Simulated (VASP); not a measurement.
# Run report: GaHCNF, geometry relaxation (part 4 of 4)

The same run, continued: GaHCNF (5 atoms in the cell); Kohn-Sham DFT of a periodic cell, PBE, VASP PAW PBE potentials, recommended, no spin polarisation (VASP 6.6.1); cutoff 520 eV, 1×1×1 k-mesh, Gaussian smearing of 0.01 eV. The run did not end well. It belongs to a series of runs on one base structure; here: atoms moved at random by about 0.02 A.

Geometry of the input (Å; fractional positions):
```
12.0000  0.0000  0.0000
0.0000  13.0000  0.0000
0.0000  0.0000  12.0000
N  0.6241  0.3618  0.6035
C  0.5767  0.4224  0.5500
Ga 0.5007  0.5296  0.4649
F  0.3788  0.4848  0.4028
H  0.5370  0.6426  0.4515
```

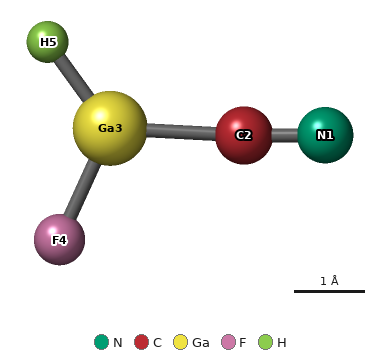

*The geometry at step 23 of the log (ball-and-stick view of the molecule without its box, seen on its broad side; atoms are numbered from 1 in the order of the input).*

**Trajectory as extended XYZ, continued**
```
5
Lattice="12.0000 0.0000 0.0000 0.0000 13.0000 0.0000 0.0000 0.0000 12.0000" Properties=species:S:1:pos:R:3:forces:R:3 step=6 energy=-26.74589
N     7.4864    4.7074    7.2378   -0.0459   0.0593  -0.0627
C     6.9140    5.4986    6.5946    0.0411  -0.0900   0.0706
Ga    6.0248    6.8819    5.5920   -0.0329   0.0783  -0.0258
F     4.5413    6.3006    4.8307    0.0619   0.0114   0.0269
H     6.4418    8.3478    5.4164   -0.0241  -0.0590  -0.0090
5
Lattice="12.0000 0.0000 0.0000 0.0000 13.0000 0.0000 0.0000 0.0000 12.0000" Properties=species:S:1:pos:R:3:forces:R:3 step=7 energy=-26.74542
N     7.4844    4.7100    7.2351    0.2092  -0.2956   0.2247
C     6.9135    5.4981    6.5951   -0.2076   0.2593  -0.2092
Ga    6.0253    6.8816    5.5935   -0.0006   0.0738  -0.0095
F     4.5444    6.3013    4.8320    0.0116  -0.0100   0.0029
H     6.4407    8.3454    5.4158   -0.0126  -0.0276  -0.0090
5
Lattice="12.0000 0.0000 0.0000 0.0000 13.0000 0.0000 0.0000 0.0000 12.0000" Properties=species:S:1:pos:R:3:forces:R:3 step=8 energy=-26.74605
N     7.4857    4.7083    7.2369    0.0369  -0.0559   0.0307
C     6.9138    5.4985    6.5948   -0.0396   0.0235  -0.0206
Ga    6.0249    6.8818    5.5925   -0.0225   0.0769  -0.0200
F     4.5423    6.3009    4.8311    0.0455   0.0039   0.0191
H     6.4414    8.3470    5.4162   -0.0202  -0.0483  -0.0092
5
Lattice="12.0000 0.0000 0.0000 0.0000 13.0000 0.0000 0.0000 0.0000 12.0000" Properties=species:S:1:pos:R:3:forces:R:3 step=9 energy=-26.74628
N     7.4856    4.7082    7.2365    0.0087  -0.0189   0.0003
C     6.9129    5.4987    6.5946   -0.0102  -0.0094   0.0107
Ga    6.0247    6.8832    5.5927    0.0019   0.0419   0.0019
F     4.5444    6.3012    4.8320    0.0065  -0.0096  -0.0004
H     6.4406    8.3451    5.4158   -0.0069  -0.0040  -0.0124
5
Lattice="12.0000 0.0000 0.0000 0.0000 13.0000 0.0000 0.0000 0.0000 12.0000" Properties=species:S:1:pos:R:3:forces:R:3 step=10 energy=-26.74629
N     7.4856    4.7082    7.2363   -0.0005  -0.0066  -0.0096
C     6.9126    5.4988    6.5945   -0.0011  -0.0197   0.0208
Ga    6.0246    6.8836    5.5928    0.0103   0.0286   0.0091
F     4.5451    6.3013    4.8323   -0.0062  -0.0136  -0.0069
H     6.4403    8.3445    5.4157   -0.0024   0.0113  -0.0135
5
Lattice="12.0000 0.0000 0.0000 0.0000 13.0000 0.0000 0.0000 0.0000 12.0000" Properties=species:S:1:pos:R:3:forces:R:3 step=11 energy=-26.74632
N     7.4856    4.7080    7.2360    0.0232  -0.0411   0.0172
C     6.9124    5.4984    6.5949   -0.0289   0.0233  -0.0114
Ga    6.0248    6.8844    5.5930    0.0027   0.0054   0.0108
F     4.5452    6.3011    4.8322    0.0025  -0.0093  -0.0023
H     6.4402    8.3445    5.4153    0.0006   0.0217  -0.0143
5
Lattice="12.0000 0.0000 0.0000 0.0000 13.0000 0.0000 0.0000 0.0000 12.0000" Properties=species:S:1:pos:R:3:forces:R:3 step=12 energy=-26.74632
N     7.4856    4.7080    7.2360    0.0268  -0.0458   0.0214
C     6.9124    5.4984    6.5950   -0.0330   0.0301  -0.0166
Ga    6.0248    6.8844    5.5930    0.0016   0.0015   0.0111
F     4.5452    6.3011    4.8322    0.0035  -0.0087  -0.0016
H     6.4402    8.3445    5.4153    0.0011   0.0229  -0.0143
5
Lattice="12.0000 0.0000 0.0000 0.0000 13.0000 0.0000 0.0000 0.0000 12.0000" Properties=species:S:1:pos:R:3:forces:R:3 step=13 energy=-26.74634
N     7.4857    4.7079    7.2360    0.0213  -0.0388   0.0157
C     6.9123    5.4983    6.5951   -0.0280   0.0245  -0.0115
Ga    6.0249    6.8847    5.5931   -0.0015  -0.0039   0.0103
F     4.5453    6.3010    4.8322    0.0064  -0.0072  -0.0002
H     6.4401    8.3446    5.4152    0.0018   0.0254  -0.0143
5
Lattice="12.0000 0.0000 0.0000 0.0000 13.0000 0.0000 0.0000 0.0000 12.0000" Properties=species:S:1:pos:R:3:forces:R:3 step=14 energy=-26.74636
N     7.4858    4.7074    7.2359    0.0039  -0.0154  -0.0032
C     6.9119    5.4982    6.5953   -0.0119   0.0068   0.0059
Ga    6.0250    6.8854    5.5934   -0.0109  -0.0226   0.0072
F     4.5454    6.3007    4.8322    0.0150  -0.0019   0.0045
H     6.4400    8.3447    5.4148    0.0040   0.0331  -0.0144
5
Lattice="12.0000 0.0000 0.0000 0.0000 13.0000 0.0000 0.0000 0.0000 12.0000" Properties=species:S:1:pos:R:3:forces:R:3 step=15 energy=-26.74636
N     7.4859    4.7072    7.2359   -0.0039  -0.0057  -0.0112
C     6.9118    5.4982    6.5954   -0.0046  -0.0015   0.0127
Ga    6.0251    6.8856    5.5935   -0.0143  -0.0271   0.0072
F     4.5455    6.3006    4.8321    0.0181  -0.0010   0.0059
H     6.4399    8.3448    5.4146    0.0047   0.0353  -0.0145
5
Lattice="12.0000 0.0000 0.0000 0.0000 13.0000 0.0000 0.0000 0.0000 12.0000" Properties=species:S:1:pos:R:3:forces:R:3 step=16 energy=-26.74638
N     7.4859    4.7071    7.2358   -0.0060  -0.0035  -0.0130
C     6.9117    5.4981    6.5955   -0.0027  -0.0035   0.0145
Ga    6.0251    6.8857    5.5936   -0.0120  -0.0237   0.0068
F     4.5456    6.3005    4.8322    0.0168  -0.0014   0.0055
H     6.4399    8.3450    5.4145    0.0039   0.0320  -0.0138
5
Lattice="12.0000 0.0000 0.0000 0.0000 13.0000 0.0000 0.0000 0.0000 12.0000" Properties=species:S:1:pos:R:3:forces:R:3 step=17 energy=-26.74642
N     7.4860    4.7067    7.2356   -0.0101   0.0016  -0.0172
C     6.9114    5.4980    6.5958    0.0018  -0.0076   0.0188
Ga    6.0250    6.8858    5.5938   -0.0065  -0.0158   0.0067
F     4.5459    6.3003    4.8322    0.0129  -0.0020   0.0038
H     6.4399    8.3455    5.4140    0.0019   0.0238  -0.0121
5
Lattice="12.0000 0.0000 0.0000 0.0000 13.0000 0.0000 0.0000 0.0000 12.0000" Properties=species:S:1:pos:R:3:forces:R:3 step=18 energy=-26.74647
N     7.4861    4.7060    7.2352   -0.0195   0.0144  -0.0260
C     6.9108    5.4979    6.5965    0.0122  -0.0169   0.0282
Ga    6.0249    6.8859    5.5944    0.0041  -0.0014   0.0056
F     4.5466    6.2999    4.8323    0.0052  -0.0035   0.0006
H     6.4398    8.3467    5.4131   -0.0020   0.0074  -0.0084
5
Lattice="12.0000 0.0000 0.0000 0.0000 13.0000 0.0000 0.0000 0.0000 12.0000" Properties=species:S:1:pos:R:3:forces:R:3 step=19 energy=-26.74648
N     7.4864    4.7045    7.2344   -0.0379   0.0372  -0.0441
C     6.9096    5.4975    6.5978    0.0312  -0.0341   0.0448
Ga    6.0246    6.8863    5.5955    0.0250   0.0298   0.0065
F     4.5479    6.2992    4.8325   -0.0082  -0.0077  -0.0056
H     6.4398    8.3489    5.4113   -0.0101  -0.0252  -0.0015
5
Lattice="12.0000 0.0000 0.0000 0.0000 13.0000 0.0000 0.0000 0.0000 12.0000" Properties=species:S:1:pos:R:3:forces:R:3 step=20 energy=-26.74649
N     7.4863    4.7051    7.2347   -0.0311   0.0289  -0.0380
C     6.9101    5.4976    6.5973    0.0242  -0.0277   0.0372
Ga    6.0247    6.8862    5.5950    0.0159   0.0186   0.0092
F     4.5474    6.2995    4.8325   -0.0020  -0.0070  -0.0035
H     6.4398    8.3480    5.4120   -0.0069  -0.0128  -0.0047
5
Lattice="12.0000 0.0000 0.0000 0.0000 13.0000 0.0000 0.0000 0.0000 12.0000" Properties=species:S:1:pos:R:3:forces:R:3 step=21 energy=-26.74651
N     7.4862    4.7050    7.2345   -0.0162   0.0079  -0.0208
C     6.9100    5.4975    6.5975    0.0080  -0.0044   0.0206
Ga    6.0247    6.8863    5.5952    0.0184   0.0172   0.0063
F     4.5475    6.2994    4.8325   -0.0029  -0.0057  -0.0029
H     6.4398    8.3483    5.4118   -0.0074  -0.0150  -0.0032
5
Lattice="12.0000 0.0000 0.0000 0.0000 13.0000 0.0000 0.0000 0.0000 12.0000" Properties=species:S:1:pos:R:3:forces:R:3 step=22 energy=-26.74651
N     7.4861    4.7049    7.2343   -0.0010  -0.0133  -0.0037
C     6.9099    5.4974    6.5978   -0.0081   0.0193   0.0023
Ga    6.0247    6.8864    5.5954    0.0201   0.0172   0.0065
F     4.5477    6.2993    4.8325   -0.0029  -0.0055  -0.0027
H     6.4397    8.3485    5.4116   -0.0080  -0.0177  -0.0024
5
Lattice="12.0000 0.0000 0.0000 0.0000 13.0000 0.0000 0.0000 0.0000 12.0000" Properties=species:S:1:pos:R:3:forces:R:3 step=23 energy=-26.74652
N     7.4861    4.7048    7.2342   -0.0006  -0.0134  -0.0030
C     6.9099    5.4974    6.5979   -0.0081   0.0200   0.0011
Ga    6.0248    6.8865    5.5954    0.0166   0.0145   0.0063
F     4.5477    6.2992    4.8325   -0.0006  -0.0045  -0.0017
H     6.4397    8.3486    5.4115   -0.0073  -0.0166  -0.0026
5
Lattice="12.0000 0.0000 0.0000 0.0000 13.0000 0.0000 0.0000 0.0000 12.0000" Properties=species:S:1:pos:R:3:forces:R:3 step=24 energy=-26.74654
N     7.4861    4.7046    7.2340   -0.0014  -0.0131  -0.0040
C     6.9097    5.4975    6.5982   -0.0075   0.0200   0.0020
Ga    6.0250    6.8867    5.5956    0.0090   0.0083   0.0036
F     4.5479    6.2990    4.8325    0.0062  -0.0026   0.0012
H     6.4396    8.3486    5.4112   -0.0063  -0.0126  -0.0028
5
Lattice="12.0000 0.0000 0.0000 0.0000 13.0000 0.0000 0.0000 0.0000 12.0000" Properties=species:S:1:pos:R:3:forces:R:3 step=25 energy=-26.74656
N     7.4859    4.7041    7.2336   -0.0028  -0.0109  -0.0039
C     6.9094    5.4977    6.5987   -0.0050   0.0190   0.0021
Ga    6.0254    6.8873    5.5961   -0.0060  -0.0049  -0.0022
F     4.5481    6.2987    4.8324    0.0177   0.0027   0.0075
H     6.4394    8.3486    5.4108   -0.0040  -0.0059  -0.0035
5
Lattice="12.0000 0.0000 0.0000 0.0000 13.0000 0.0000 0.0000 0.0000 12.0000" Properties=species:S:1:pos:R:3:forces:R:3 step=26 energy=-26.74654
N     7.4857    4.7032    7.2327   -0.0060  -0.0082  -0.0060
C     6.9088    5.4981    6.5997   -0.0003   0.0171   0.0038
Ga    6.0263    6.8883    5.5969   -0.0349  -0.0306  -0.0131
F     4.5485    6.2981    4.8324    0.0406   0.0132   0.0194
H     6.4389    8.3487    5.4099    0.0008   0.0084  -0.0041
5
Lattice="12.0000 0.0000 0.0000 0.0000 13.0000 0.0000 0.0000 0.0000 12.0000" Properties=species:S:1:pos:R:3:forces:R:3 step=27 energy=-26.74656
N     7.4858    4.7038    7.2332   -0.0046  -0.0097  -0.0051
C     6.9092    5.4978    6.5991   -0.0025   0.0176   0.0022
Ga    6.0258    6.8877    5.5964   -0.0168  -0.0139  -0.0055
F     4.5482    6.2985    4.8324    0.0261   0.0066   0.0120
H     6.4392    8.3487    5.4104   -0.0021  -0.0007  -0.0036
5
Lattice="12.0000 0.0000 0.0000 0.0000 13.0000 0.0000 0.0000 0.0000 12.0000" Properties=species:S:1:pos:R:3:forces:R:3 step=28 energy=-26.74658
N     7.4858    4.7035    7.2330   -0.0102  -0.0019  -0.0115
C     6.9090    5.4980    6.5993    0.0040   0.0089   0.0105
Ga    6.0258    6.8878    5.5965   -0.0164  -0.0149  -0.0070
F     4.5485    6.2984    4.8325    0.0238   0.0067   0.0111
H     6.4391    8.3487    5.4102   -0.0012   0.0013  -0.0031
5
Lattice="12.0000 0.0000 0.0000 0.0000 13.0000 0.0000 0.0000 0.0000 12.0000" Properties=species:S:1:pos:R:3:forces:R:3 step=29 energy=-26.74660
N     7.4855    4.7027    7.2324   -0.0291   0.0252  -0.0309
C     6.9086    5.4987    6.5999    0.0257  -0.0212   0.0321
Ga    6.0260    6.8881    5.5969   -0.0136  -0.0125  -0.0056
F     4.5494    6.2982    4.8327    0.0168   0.0035   0.0075
H     6.4388    8.3487    5.4096    0.0001   0.0049  -0.0031
5
Lattice="12.0000 0.0000 0.0000 0.0000 13.0000 0.0000 0.0000 0.0000 12.0000" Properties=species:S:1:pos:R:3:forces:R:3 step=30 energy=-26.74659
N     7.4850    4.7012    7.2311   -0.0671   0.0784  -0.0700
C     6.9077    5.4999    6.6013    0.0693  -0.0815   0.0761
Ga    6.0263    6.8888    5.5976   -0.0077  -0.0075  -0.0034
F     4.5511    6.2977    4.8332    0.0022  -0.0020   0.0002
H     6.4381    8.3488    5.4083    0.0032   0.0127  -0.0029
5
Lattice="12.0000 0.0000 0.0000 0.0000 13.0000 0.0000 0.0000 0.0000 12.0000" Properties=species:S:1:pos:R:3:forces:R:3 step=31 energy=-26.74661
N     7.4853    4.7022    7.2320   -0.0410   0.0410  -0.0435
C     6.9083    5.4991    6.6004    0.0392  -0.0406   0.0457
Ga    6.0261    6.8883    5.5971   -0.0108  -0.0092  -0.0033
F     4.5499    6.2980    4.8329    0.0114   0.0016   0.0046
H     6.4386    8.3487    5.4092    0.0011   0.0072  -0.0035
5
Lattice="12.0000 0.0000 0.0000 0.0000 13.0000 0.0000 0.0000 0.0000 12.0000" Properties=species:S:1:pos:R:3:forces:R:3 step=32 energy=-26.74661
N     7.4853    4.7022    7.2319   -0.0395   0.0399  -0.0412
C     6.9083    5.4991    6.6005    0.0382  -0.0387   0.0443
Ga    6.0261    6.8884    5.5972   -0.0107  -0.0106  -0.0044
F     4.5500    6.2980    4.8329    0.0107   0.0016   0.0045
H     6.4385    8.3488    5.4091    0.0013   0.0077  -0.0032
5
Lattice="12.0000 0.0000 0.0000 0.0000 13.0000 0.0000 0.0000 0.0000 12.0000" Properties=species:S:1:pos:R:3:forces:R:3 step=33 energy=-26.74663
N     7.4852    4.7020    7.2316   -0.0364   0.0354  -0.0374
C     6.9082    5.4993    6.6007    0.0352  -0.0342   0.0408
Ga    6.0261    6.8885    5.5973   -0.0085  -0.0106  -0.0037
F     4.5503    6.2979    4.8330    0.0078   0.0006   0.0032
H     6.4384    8.3488    5.4089    0.0019   0.0088  -0.0029
5
Lattice="12.0000 0.0000 0.0000 0.0000 13.0000 0.0000 0.0000 0.0000 12.0000" Properties=species:S:1:pos:R:3:forces:R:3 step=34 energy=-26.74665
N     7.4849    4.7016    7.2311   -0.0293   0.0254  -0.0297
C     6.9080    5.4996    6.6013    0.0283  -0.0249   0.0329
Ga    6.0262    6.8887    5.5975   -0.0042  -0.0095  -0.0008
F     4.5509    6.2978    4.8331    0.0023  -0.0016   0.0003
H     6.4382    8.3488    5.4085    0.0028   0.0106  -0.0026
5
Lattice="12.0000 0.0000 0.0000 0.0000 13.0000 0.0000 0.0000 0.0000 12.0000" Properties=species:S:1:pos:R:3:forces:R:3 step=35 energy=-26.74667
N     7.4844    4.7008    7.2301   -0.0142   0.0059  -0.0115
C     6.9077    5.5002    6.6023    0.0148  -0.0057   0.0150
Ga    6.0263    6.8890    5.5980    0.0044  -0.0080   0.0043
F     4.5520    6.2975    4.8335   -0.0094  -0.0065  -0.0055
H     6.4378    8.3489    5.4077    0.0044   0.0143  -0.0023
5
Lattice="12.0000 0.0000 0.0000 0.0000 13.0000 0.0000 0.0000 0.0000 12.0000" Properties=species:S:1:pos:R:3:forces:R:3 step=36 energy=-26.74665
N     7.4833    4.6992    7.2280    0.0136  -0.0314   0.0214
C     6.9070    5.5014    6.6045   -0.0108   0.0302  -0.0173
Ga    6.0266    6.8898    5.5989    0.0220  -0.0046   0.0144
F     4.5543    6.2969    4.8341   -0.0329  -0.0157  -0.0171
H     6.4370    8.3491    5.4060    0.0080   0.0216  -0.0014
5
Lattice="12.0000 0.0000 0.0000 0.0000 13.0000 0.0000 0.0000 0.0000 12.0000" Properties=species:S:1:pos:R:3:forces:R:3 step=37 energy=-26.74668
N     7.4841    4.7003    7.2295   -0.0068  -0.0046  -0.0025
C     6.9075    5.5005    6.6029    0.0076   0.0038   0.0055
Ga    6.0264    6.8892    5.5983    0.0099  -0.0060   0.0084
F     4.5526    6.2973    4.8336   -0.0162  -0.0092  -0.0090
H     6.4376    8.3490    5.4072    0.0054   0.0160  -0.0024
5
Lattice="12.0000 0.0000 0.0000 0.0000 13.0000 0.0000 0.0000 0.0000 12.0000" Properties=species:S:1:pos:R:3:forces:R:3 step=38 energy=-26.74668
N     7.4841    4.7003    7.2295   -0.0051  -0.0064  -0.0004
C     6.9075    5.5005    6.6030    0.0063   0.0054   0.0041
Ga    6.0264    6.8892    5.5983    0.0080  -0.0061   0.0062
F     4.5526    6.2973    4.8336   -0.0145  -0.0083  -0.0079
H     6.4376    8.3490    5.4072    0.0053   0.0154  -0.0021
5
Lattice="12.0000 0.0000 0.0000 0.0000 13.0000 0.0000 0.0000 0.0000 12.0000" Properties=species:S:1:pos:R:3:forces:R:3 step=39 energy=-26.74669
N     7.4839    4.7002    7.2293   -0.0009  -0.0113   0.0046
C     6.9075    5.5006    6.6032    0.0029   0.0096   0.0001
Ga    6.0265    6.8892    5.5984    0.0041  -0.0044   0.0026
F     4.5526    6.2972    4.8336   -0.0109  -0.0070  -0.0058
H     6.4376    8.3491    5.4071    0.0047   0.0131  -0.0015
```

**What the run reported**

| quantity | value |
| --- | --- |
| outcome | not converged |
| electrons treated | 30 |
| free energy | −26.7467 eV |
| Fermi energy | −8.237 eV |
| gap on the k-point mesh | 5.08 eV |
| final volume | 1872.00 Å³ |
| largest force (length of the vector) at the end | 0.014 eV/Å |
| hardware | 1 thread of Intel Xeon @ 2.90GHz (Ice Lake), 128 GiB of memory available, shared host |
| wall time | 37 min |
| peak memory | 1.5 GiB |

**What went wrong**

The run did not converge. Its last values aren't those of a finished run.
